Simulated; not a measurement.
# Sn on Mg(0001), face by face

A Mg(0001) slab of 4 atomic planes with 0.25 of a monolayer of Sn on its upper face alone (a = 3.190 Å in the plane for the 1 × 1 cell; the run's own cell, to which the k-points belong, is 2 × 2). Each panel weighs the states by their share in the outer region on that side and the vacuum beyond, unfolded onto the zone of the 1 × 1 surface cell. Computed with PBE (a plane-wave cutoff of 420 eV and 6 × 6 × 1 k-points). Zero is the Fermi level.

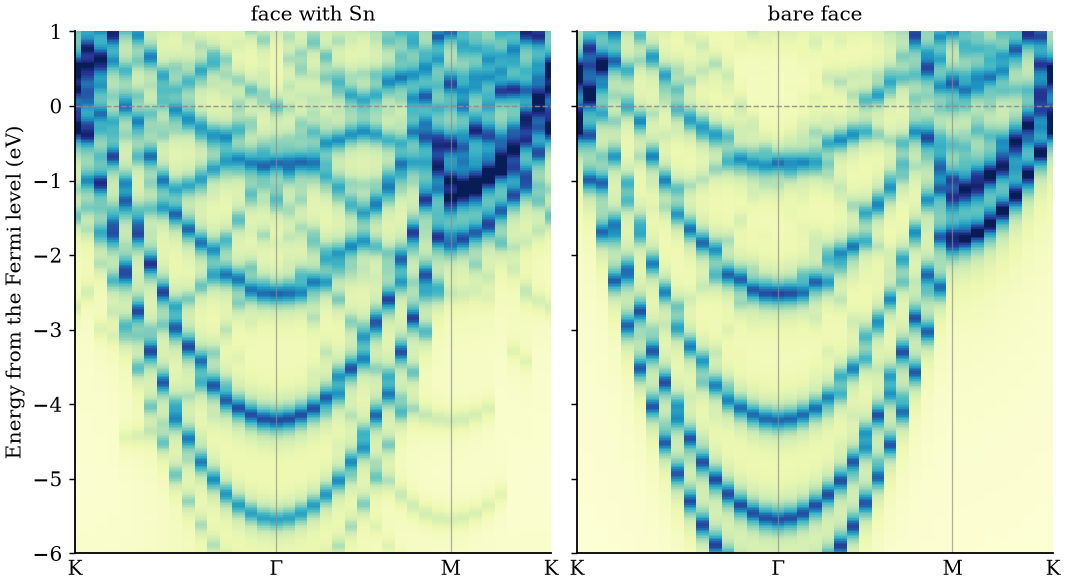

Some levels keep to one side. This one, for example, has over 60 % of the weight in the outer layers of one face and under 10 % in those of the other:

| held by | point | energy (eV) | share there (%) | share at the other face (%) |
| --- | --- | --- | --- | --- |
| bare face | K | 0.41 | 78 | 7 |

The region with Sn holds one atomic plane of Mg and that of the other face two, so Mg's own bands carry less weight in the former. For comparison, half of the levels shown have more than 29 % of their weight in the outer layers with Sn and more than 42 % in those of the other face. In so thin a slab bulk bands appear as separate lines too, which reach both faces. For this picture levels are drawn 200 meV wide (full width at half height); dark means much weight. Each panel has its own colour scale. Spin–orbit coupling is left out; with Sn it would split and shift some states.

Run time: 94 s on 8 threads of Arm Neoverse V2, shared host (SCF, states at listed k-points and DOS, PBE, Mg16Sn, 17 atoms, k-mesh 6×6×1, cutoff 420 eV).
